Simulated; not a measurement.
Molecular dynamics of SnH4 (part 1 of 3)

The run: molecular dynamics of SnH4. Method and program: RKS PBE/def2-SVP.

It belongs to a series of runs on one base structure; here: dynamics from the highest image of the converged band. Figures and captions count atoms from 1; the log counts them from 0 in places.

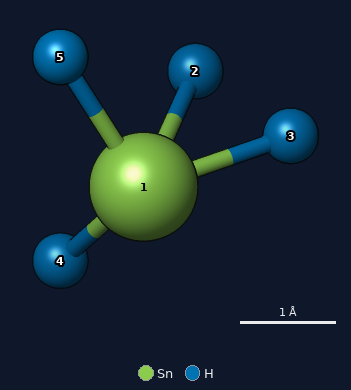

The structure as given in the input (ball-and-stick view, seen at an oblique angle; atoms are numbered from 1 in the order of the input). Sticks mark near contacts. Bond lengths as drawn: H–Sn 1.73 to 1.92 Å.

### Key numbers

| quantity | value |
| --- | --- |
| outcome | finished |
| mean temperature over the second half | 2429 K |
| trajectory | 200 steps, 100 fs |
| ensemble | nve |
| temperature in the input | 300.0 K |
| time step | 0.5 fs |
| potential energy (last step) | −5894.3846 eV |
| mean-field energy (last step) | −5894.3846 eV |
| largest force (length of the vector) (last step) | 2.471 eV/Å |
| hardware | 1 thread of AMD EPYC (Zen 5), 32 GiB of memory available, shared host |
| wall time | 67 s |
| peak memory | 0.11 GiB |

### Remarks

So short a trajectory is not equilibrated.

### Input
```yaml
crystal:
  periodic: [false, false, false]
  atoms:
    - { symbol: Sn, position_ang: [0.28457, 1.0e-06, -0.512386] }
    - { symbol: H, position_ang: [0.648504, 2.0e-06, 1.377418] }
    - { symbol: H, position_ang: [1.747269, -1.0e-06, 0.446631] }
    - { symbol: H, position_ang: [-0.630421, 1.426237, -0.153579] }
    - { symbol: H, position_ang: [-0.630422, -1.426239, -0.153582] }
basis:
  gaussian: { orbitals: def2-SVP }
hamiltonian:
  xc: pbe
md:
  timestep: 0.5
  n_steps: 200
  ensemble: nve
  temperature: 300.0
  initial_velocities: maxwell_boltzmann
  seed: 11638
```

Run as:
```bash
dft run input.yaml --threads 1 --pin off --max-ram 2048MiB --backend cpu --events-out ev --progress --plain --runs-dir out
```

### Log
```
Engine: dft, x86_64-unknown-linux-gnu
Functional definition: PBE
  parameter kappa = 0.804
  parameter beta = 0.06672455060314922
  exchange = pbe_x(kappa = kappa, mu = beta*pi^2/3)
  correlation = pbe_c(beta = beta)
523 factors; their error is unknown
mean field evaluation 1: about -5892.3116 eV, gradient 1.3e1 eV
mean field evaluation 2: about -5890.7162 eV, gradient 2.1e1 eV
mean field evaluation 4: about -5893.0998 eV, gradient 1.5e0 eV
mean field evaluation 8: about -5893.1086 eV, gradient 2.2e-2 eV
mean field -5893.10859275 eV, -216.5677462912 hartree, gradient 1.7e-5 eV, S^2 0.000000; 0 other end points of the search recorded, 0 dependent functions left out
the calculation of the forces begins
reference -5893.10862659 eV, -216.5677475347 hartree; 13, 13 occupied and 33, 33 virtual orbitals, 523 factors
md step     0: t =     0.00 fs  T =   300.0 K  F+E_penalty+E_count = -5893.10859275 eV  E_kin = 0.116334 eV  conserved = -5892.99225875 eV  (24 SCF iters)
these checks for a lower state are left out or cut short: starts, cluster_reference, orbital_swaps, neighbouring_geometries, increment
523 factors; their error is unknown
mean field evaluation 16: about -5893.1094 eV, gradient 9.7e-1 eV
mean field -5893.10650037 eV, -216.5676693975 hartree, gradient 1.4e-5 eV, S^2 0.000000; 0 other end points of the search recorded, 0 dependent functions left out
the calculation of the forces begins
reference -5893.10653422 eV, -216.5676706415 hartree; 13, 13 occupied and 33, 33 virtual orbitals, 523 factors
md step     1: t =     0.50 fs  T =   294.6 K  F+E_penalty+E_count = -5893.10650037 eV  E_kin = 0.114241 eV  conserved = -5892.99225894 eV  (27 SCF iters)
[... from here on the SCF iterations and repeated set-up lines of each step are left out, up to the last step ...]
md step     2: t =     1.00 fs  T =   279.2 K  F+E_penalty+E_count = -5893.10049591 eV  E_kin = 0.108266 eV  conserved = -5892.99222994 eV  (26 SCF iters)
md step     3: t =     1.50 fs  T =   255.1 K  F+E_penalty+E_count = -5893.09109368 eV  E_kin = 0.098922 eV  conserved = -5892.99217210 eV  (27 SCF iters)
md step     4: t =     2.00 fs  T =   224.8 K  F+E_penalty+E_count = -5893.07925593 eV  E_kin = 0.087165 eV  conserved = -5892.99209053 eV  (26 SCF iters)
md step     5: t =     2.50 fs  T =   191.6 K  F+E_penalty+E_count = -5893.06630663 eV  E_kin = 0.074311 eV  conserved = -5892.99199582 eV  (27 SCF iters)
md step     6: t =     3.00 fs  T =   159.5 K  F+E_penalty+E_count = -5893.05376302 eV  E_kin = 0.061860 eV  conserved = -5892.99190265 eV  (27 SCF iters)
md step     7: t =     3.50 fs  T =   132.2 K  F+E_penalty+E_count = -5893.04310461 eV  E_kin = 0.051277 eV  conserved = -5892.99182728 eV  (26 SCF iters)
md step     8: t =     4.00 fs  T =   112.8 K  F+E_penalty+E_count = -5893.03552228 eV  E_kin = 0.043739 eV  conserved = -5892.99178347 eV  (26 SCF iters)
md step     9: t =     4.50 fs  T =   103.0 K  F+E_penalty+E_count = -5893.03170697 eV  E_kin = 0.039928 eV  conserved = -5892.99177878 eV  (27 SCF iters)
md step    10: t =     5.00 fs  T =   102.9 K  F+E_penalty+E_count = -5893.03173381 eV  E_kin = 0.039921 eV  conserved = -5892.99181241 eV  (28 SCF iters)
md step    11: t =     5.50 fs  T =   111.4 K  F+E_penalty+E_count = -5893.03507382 eV  E_kin = 0.043198 eV  conserved = -5892.99187557 eV  (28 SCF iters)
md step    12: t =     6.00 fs  T =   125.8 K  F+E_penalty+E_count = -5893.04072793 eV  E_kin = 0.048774 eV  conserved = -5892.99195412 eV  (28 SCF iters)
md step    13: t =     6.50 fs  T =   142.9 K  F+E_penalty+E_count = -5893.04744374 eV  E_kin = 0.055411 eV  conserved = -5892.99203245 eV  (28 SCF iters)
md step    14: t =     7.00 fs  T =   159.5 K  F+E_penalty+E_count = -5893.05395662 eV  E_kin = 0.061859 eV  conserved = -5892.99209735 eV  (26 SCF iters)
md step    15: t =     7.50 fs  T =   172.9 K  F+E_penalty+E_count = -5893.05919879 eV  E_kin = 0.067059 eV  conserved = -5892.99214002 eV  (28 SCF iters)
md step    16: t =     8.00 fs  T =   181.2 K  F+E_penalty+E_count = -5893.06244096 eV  E_kin = 0.070284 eV  conserved = -5892.99215696 eV  (27 SCF iters)
md step    17: t =     8.50 fs  T =   183.6 K  F+E_penalty+E_count = -5893.06335387 eV  E_kin = 0.071205 eV  conserved = -5892.99214920 eV  (24 SCF iters)
md step    18: t =     9.00 fs  T =   180.2 K  F+E_penalty+E_count = -5893.06199928 eV  E_kin = 0.069878 eV  conserved = -5892.99212086 eV  (27 SCF iters)
md step    19: t =     9.50 fs  T =   172.0 K  F+E_penalty+E_count = -5893.05877085 eV  E_kin = 0.066693 eV  conserved = -5892.99207767 eV  (26 SCF iters)
md step    20: t =    10.00 fs  T =   160.6 K  F+E_penalty+E_count = -5893.05430850 eV  E_kin = 0.062283 eV  conserved = -5892.99202559 eV  (27 SCF iters)
md step    21: t =    10.50 fs  T =   148.1 K  F+E_penalty+E_count = -5893.04940571 eV  E_kin = 0.057436 eV  conserved = -5892.99197005 eV  (27 SCF iters)
md step    22: t =    11.00 fs  T =   136.7 K  F+E_penalty+E_count = -5893.04492373 eV  E_kin = 0.053008 eV  conserved = -5892.99191579 eV  (27 SCF iters)
md step    23: t =    11.50 fs  T =   128.6 K  F+E_penalty+E_count = -5893.04171804 eV  E_kin = 0.049852 eV  conserved = -5892.99186568 eV  (28 SCF iters)
md step    24: t =    12.00 fs  T =   125.7 K  F+E_penalty+E_count = -5893.04058333 eV  E_kin = 0.048761 eV  conserved = -5892.99182269 eV  (28 SCF iters)
md step    25: t =    12.50 fs  T =   130.0 K  F+E_penalty+E_count = -5893.04220954 eV  E_kin = 0.050421 eV  conserved = -5892.99178806 eV  (28 SCF iters)
md step    26: t =    13.00 fs  T =   142.8 K  F+E_penalty+E_count = -5893.04715415 eV  E_kin = 0.055391 eV  conserved = -5892.99176313 eV  (28 SCF iters)
md step    27: t =    13.50 fs  T =   165.2 K  F+E_penalty+E_count = -5893.05582221 eV  E_kin = 0.064074 eV  conserved = -5892.99174855 eV  (27 SCF iters)
md step    28: t =    14.00 fs  T =   197.8 K  F+E_penalty+E_count = -5893.06845587 eV  E_kin = 0.076711 eV  conserved = -5892.99174464 eV  (27 SCF iters)
md step    29: t =    14.50 fs  T =   240.8 K  F+E_penalty+E_count = -5893.08513044 eV  E_kin = 0.093379 eV  conserved = -5892.99175105 eV  (27 SCF iters)
md step    30: t =    15.00 fs  T =   294.0 K  F+E_penalty+E_count = -5893.10575888 eV  E_kin = 0.113991 eV  conserved = -5892.99176771 eV  (26 SCF iters)
md step    31: t =    15.50 fs  T =   356.7 K  F+E_penalty+E_count = -5893.13010190 eV  E_kin = 0.138309 eV  conserved = -5892.99179320 eV  (26 SCF iters)
md step    32: t =    16.00 fs  T =   428.0 K  F+E_penalty+E_count = -5893.15779094 eV  E_kin = 0.165965 eV  conserved = -5892.99182596 eV  (26 SCF iters)
md step    33: t =    16.50 fs  T =   506.7 K  F+E_penalty+E_count = -5893.18836184 eV  E_kin = 0.196499 eV  conserved = -5892.99186292 eV  (25 SCF iters)
md step    34: t =    17.00 fs  T =   591.6 K  F+E_penalty+E_count = -5893.22130632 eV  E_kin = 0.229406 eV  conserved = -5892.99189993 eV  (25 SCF iters)
md step    35: t =    17.50 fs  T =   681.3 K  F+E_penalty+E_count = -5893.25614069 eV  E_kin = 0.264209 eV  conserved = -5892.99193167 eV  (25 SCF iters)
md step    36: t =    18.00 fs  T =   775.0 K  F+E_penalty+E_count = -5893.29249130 eV  E_kin = 0.300539 eV  conserved = -5892.99195206 eV  (26 SCF iters)
md step    37: t =    18.50 fs  T =   872.2 K  F+E_penalty+E_count = -5893.33018879 eV  E_kin = 0.338234 eV  conserved = -5892.99195525 eV  (25 SCF iters)
md step    38: t =    19.00 fs  T =   973.3 K  F+E_penalty+E_count = -5893.36935517 eV  E_kin = 0.377418 eV  conserved = -5892.99193723 eV  (26 SCF iters)
md step    39: t =    19.50 fs  T =  1079.4 K  F+E_penalty+E_count = -5893.41045927 eV  E_kin = 0.418561 eV  conserved = -5892.99189779 eV  (26 SCF iters)
md step    40: t =    20.00 fs  T =  1192.6 K  F+E_penalty+E_count = -5893.45431165 eV  E_kin = 0.462469 eV  conserved = -5892.99184226 eV  (26 SCF iters)
md step    41: t =    20.50 fs  T =  1315.7 K  F+E_penalty+E_count = -5893.50197488 eV  E_kin = 0.510193 eV  conserved = -5892.99178180 eV  (26 SCF iters)
md step    42: t =    21.00 fs  T =  1451.5 K  F+E_penalty+E_count = -5893.55458353 eV  E_kin = 0.562851 eV  conserved = -5892.99173262 eV  (26 SCF iters)
md step    43: t =    21.50 fs  T =  1602.4 K  F+E_penalty+E_count = -5893.61309381 eV  E_kin = 0.621382 eV  conserved = -5892.99171221 eV  (26 SCF iters)
md step    44: t =    22.00 fs  T =  1769.8 K  F+E_penalty+E_count = -5893.67801571 eV  E_kin = 0.686281 eV  conserved = -5892.99173483 eV  (25 SCF iters)
md step    45: t =    22.50 fs  T =  1953.1 K  F+E_penalty+E_count = -5893.74919878 eV  E_kin = 0.757392 eV  conserved = -5892.99180672 eV  (25 SCF iters)
md step    46: t =    23.00 fs  T =  2150.2 K  F+E_penalty+E_count = -5893.82574048 eV  E_kin = 0.833817 eV  conserved = -5892.99192349 eV  (25 SCF iters)
md step    47: t =    23.50 fs  T =  2357.0 K  F+E_penalty+E_count = -5893.90605380 eV  E_kin = 0.913983 eV  conserved = -5892.99207120 eV  (23 SCF iters)
md step    48: t =    24.00 fs  T =  2568.1 K  F+E_penalty+E_count = -5893.98807885 eV  E_kin = 0.995848 eV  conserved = -5892.99223048 eV  (23 SCF iters)
md step    49: t =    24.50 fs  T =  2777.8 K  F+E_penalty+E_count = -5894.06957614 eV  E_kin = 1.077194 eV  conserved = -5892.99238200 eV  (23 SCF iters)
md step    50: t =    25.00 fs  T =  2980.8 K  F+E_penalty+E_count = -5894.14842177 eV  E_kin = 1.155911 eV  conserved = -5892.99251106 eV  (23 SCF iters)
md step    51: t =    25.50 fs  T =  3172.5 K  F+E_penalty+E_count = -5894.22283626 eV  E_kin = 1.230227 eV  conserved = -5892.99260966 eV  (23 SCF iters)
md step    52: t =    26.00 fs  T =  3349.4 K  F+E_penalty+E_count = -5894.29151043 eV  E_kin = 1.298834 eV  conserved = -5892.99267685 eV  (23 SCF iters)
md step    53: t =    26.50 fs  T =  3509.5 K  F+E_penalty+E_count = -5894.35362578 eV  E_kin = 1.360909 eV  conserved = -5892.99271649 eV  (22 SCF iters)
md step    54: t =    27.00 fs  T =  3651.7 K  F+E_penalty+E_count = -5894.40879655 eV  E_kin = 1.416061 eV  conserved = -5892.99273537 eV  (23 SCF iters)
md step    55: t =    27.50 fs  T =  3775.9 K  F+E_penalty+E_count = -5894.45696460 eV  E_kin = 1.464223 eV  conserved = -5892.99274155 eV  (23 SCF iters)
md step    56: t =    28.00 fs  T =  3882.4 K  F+E_penalty+E_count = -5894.49827544 eV  E_kin = 1.505533 eV  conserved = -5892.99274196 eV  (22 SCF iters)
md step    57: t =    28.50 fs  T =  3971.9 K  F+E_penalty+E_count = -5894.53296725 eV  E_kin = 1.540226 eV  conserved = -5892.99274158 eV  (23 SCF iters)
md step    58: t =    29.00 fs  T =  4044.9 K  F+E_penalty+E_count = -5894.56128707 eV  E_kin = 1.568543 eV  conserved = -5892.99274410 eV  (23 SCF iters)
md step    59: t =    29.50 fs  T =  4102.0 K  F+E_penalty+E_count = -5894.58343128 eV  E_kin = 1.590680 eV  conserved = -5892.99275081 eV  (23 SCF iters)
md step    60: t =    30.00 fs  T =  4143.5 K  F+E_penalty+E_count = -5894.59951728 eV  E_kin = 1.606756 eV  conserved = -5892.99276159 eV  (23 SCF iters)
md step    61: t =    30.50 fs  T =  4169.4 K  F+E_penalty+E_count = -5894.60957887 eV  E_kin = 1.616802 eV  conserved = -5892.99277653 eV  (23 SCF iters)
md step    62: t =    31.00 fs  T =  4179.6 K  F+E_penalty+E_count = -5894.61356853 eV  E_kin = 1.620774 eV  conserved = -5892.99279410 eV  (23 SCF iters)
md step    63: t =    31.50 fs  T =  4173.9 K  F+E_penalty+E_count = -5894.61137831 eV  E_kin = 1.618566 eV  conserved = -5892.99281189 eV  (23 SCF iters)
md step    64: t =    32.00 fs  T =  4151.9 K  F+E_penalty+E_count = -5894.60286967 eV  E_kin = 1.610040 eV  conserved = -5892.99282957 eV  (23 SCF iters)
md step    65: t =    32.50 fs  T =  4113.3 K  F+E_penalty+E_count = -5894.58789050 eV  E_kin = 1.595046 eV  conserved = -5892.99284477 eV  (23 SCF iters)
md step    66: t =    33.00 fs  T =  4057.6 K  F+E_penalty+E_count = -5894.56630050 eV  E_kin = 1.573444 eV  conserved = -5892.99285698 eV  (23 SCF iters)
md step    67: t =    33.50 fs  T =  3984.5 K  F+E_penalty+E_count = -5894.53798418 eV  E_kin = 1.545118 eV  conserved = -5892.99286618 eV  (23 SCF iters)
md step    68: t =    34.00 fs  T =  3893.9 K  F+E_penalty+E_count = -5894.50285725 eV  E_kin = 1.509986 eV  conserved = -5892.99287127 eV  (23 SCF iters)
md step    69: t =    34.50 fs  T =  3785.7 K  F+E_penalty+E_count = -5894.46087901 eV  E_kin = 1.468007 eV  conserved = -5892.99287236 eV  (24 SCF iters)
md step    70: t =    35.00 fs  T =  3659.8 K  F+E_penalty+E_count = -5894.41205564 eV  E_kin = 1.419187 eV  conserved = -5892.99286904 eV  (24 SCF iters)
md step    71: t =    35.50 fs  T =  3516.4 K  F+E_penalty+E_count = -5894.35644408 eV  E_kin = 1.363583 eV  conserved = -5892.99286122 eV  (24 SCF iters)
md step    72: t =    36.00 fs  T =  3355.8 K  F+E_penalty+E_count = -5894.29415874 eV  E_kin = 1.301311 eV  conserved = -5892.99284763 eV  (24 SCF iters)
md step    73: t =    36.50 fs  T =  3178.5 K  F+E_penalty+E_count = -5894.22539286 eV  E_kin = 1.232567 eV  conserved = -5892.99282610 eV  (24 SCF iters)
md step    74: t =    37.00 fs  T =  2985.4 K  F+E_penalty+E_count = -5894.15045766 eV  E_kin = 1.157665 eV  conserved = -5892.99279280 eV  (24 SCF iters)
md step    75: t =    37.50 fs  T =  2777.6 K  F+E_penalty+E_count = -5894.06984098 eV  E_kin = 1.077097 eV  conserved = -5892.99274353 eV  (22 SCF iters)
md step    76: t =    38.00 fs  T =  2557.1 K  F+E_penalty+E_count = -5893.98427584 eV  E_kin = 0.991602 eV  conserved = -5892.99267418 eV  (24 SCF iters)
md step    77: t =    38.50 fs  T =  2326.6 K  F+E_penalty+E_count = -5893.89480617 eV  E_kin = 0.902224 eV  conserved = -5892.99258187 eV  (24 SCF iters)
md step    78: t =    39.00 fs  T =  2089.8 K  F+E_penalty+E_count = -5893.80283966 eV  E_kin = 0.810375 eV  conserved = -5892.99246447 eV  (24 SCF iters)
md step    79: t =    39.50 fs  T =  1851.2 K  F+E_penalty+E_count = -5893.71017669 eV  E_kin = 0.717853 eV  conserved = -5892.99232413 eV  (24 SCF iters)
md step    80: t =    40.00 fs  T =  1616.4 K  F+E_penalty+E_count = -5893.61898173 eV  E_kin = 0.626815 eV  conserved = -5892.99216635 eV  (25 SCF iters)
md step    81: t =    40.50 fs  T =  1391.8 K  F+E_penalty+E_count = -5893.53169806 eV  E_kin = 0.539698 eV  conserved = -5892.99200033 eV  (25 SCF iters)
md step    82: t =    41.00 fs  T =  1183.8 K  F+E_penalty+E_count = -5893.45090841 eV  E_kin = 0.459071 eV  conserved = -5892.99183765 eV  (25 SCF iters)
md step    83: t =    41.50 fs  T =   999.2 K  F+E_penalty+E_count = -5893.37915370 eV  E_kin = 0.387463 eV  conserved = -5892.99169083 eV  (26 SCF iters)
md step    84: t =    42.00 fs  T =   843.7 K  F+E_penalty+E_count = -5893.31873731 eV  E_kin = 0.327166 eV  conserved = -5892.99157101 eV  (24 SCF iters)
md step    85: t =    42.50 fs  T =   722.2 K  F+E_penalty+E_count = -5893.27155154 eV  E_kin = 0.280066 eV  conserved = -5892.99148557 eV  (24 SCF iters)
md step    86: t =    43.00 fs  T =   638.3 K  F+E_penalty+E_count = -5893.23895538 eV  E_kin = 0.247517 eV  conserved = -5892.99143789 eV  (24 SCF iters)
md step    87: t =    43.50 fs  T =   593.9 K  F+E_penalty+E_count = -5893.22171524 eV  E_kin = 0.230288 eV  conserved = -5892.99142735 eV  (24 SCF iters)
```
